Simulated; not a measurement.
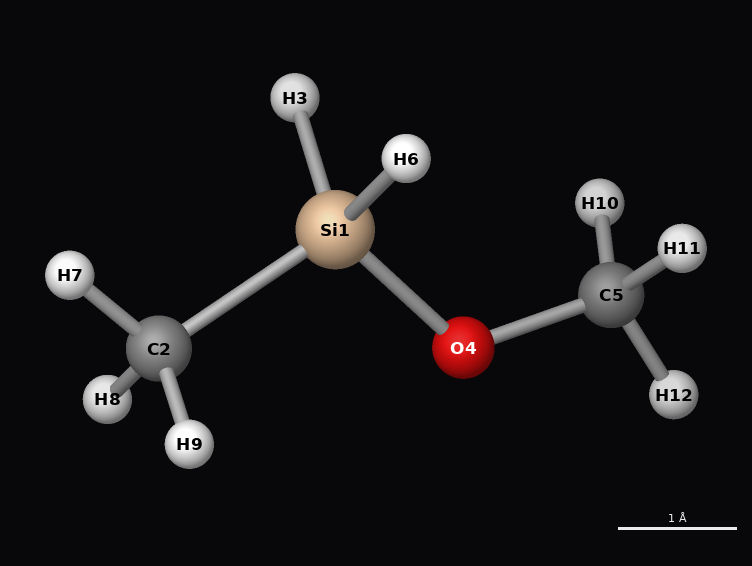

The atoms are numbered. The geometry was computed by an optimisation with PBE0-D4/def2-TZVP.

Give the bond lengths.

| bond | length (Å) |
| --- | --- |
| Si1–C2 | 1.855 |
| Si1–H3 | 1.493 |
| Si1–O4 | 1.646 |
| Si1–H6 | 1.493 |
| C2–H7 | 1.093 |
| C2–H8 | 1.092 |
| C2–H9 | 1.092 |
| O4–C5 | 1.407 |
| C5–H10 | 1.097 |
| C5–H11 | 1.097 |
| C5–H12 | 1.092 |

Time and hardware: the PBE0-D4/def2-TZVP run behind this (12 atoms in its input) took 42 s (wall time) on 4 threads (processor not recorded). The program was a development build.
